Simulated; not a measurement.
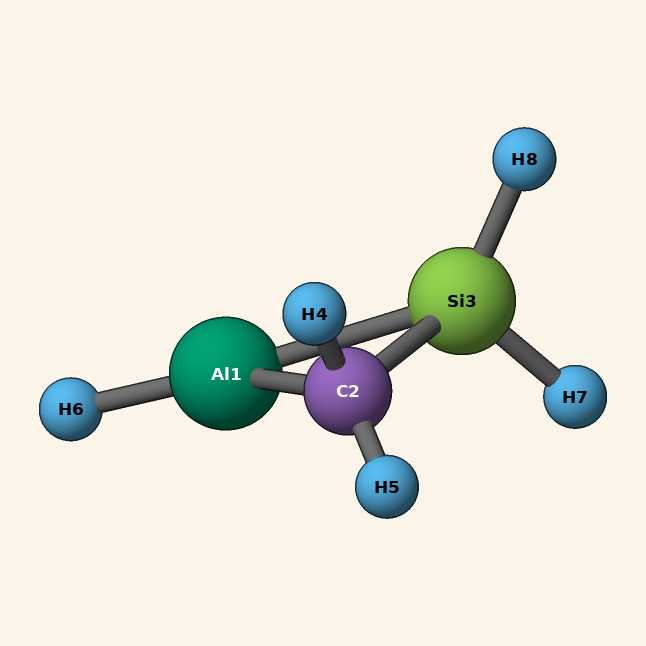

The questions are on Mulliken charges. The computed structure is the end point of a PBE0-D4/def2-TZVP optimisation. No frequency run is at hand to confirm it as a minimum. Method: RKS PBE0-D4/def2-TZVP.

> Which atom carries the highest charge (most positive or least negative)?

Al1 (0.32 e).

> And the lowest?

C2 (−0.52 e).

Give the Mulliken charges atom by atom.

```csv
atom,value (e)
Al1,0.32
C2,−0.52
Si3,0.00
H4,0.14
H5,0.15
H6,−0.06
H7,−0.02
H8,−0.02
```

Mulliken values depend strongly on the basis set and can even reverse the polarity of a bond.

Timing: the PBE0-D4/def2-TZVP run behind this (8 atoms in its input) took 24 s (wall time) on 2 threads of Arm Neoverse V2. The host was shared with other jobs. The program was a development build.
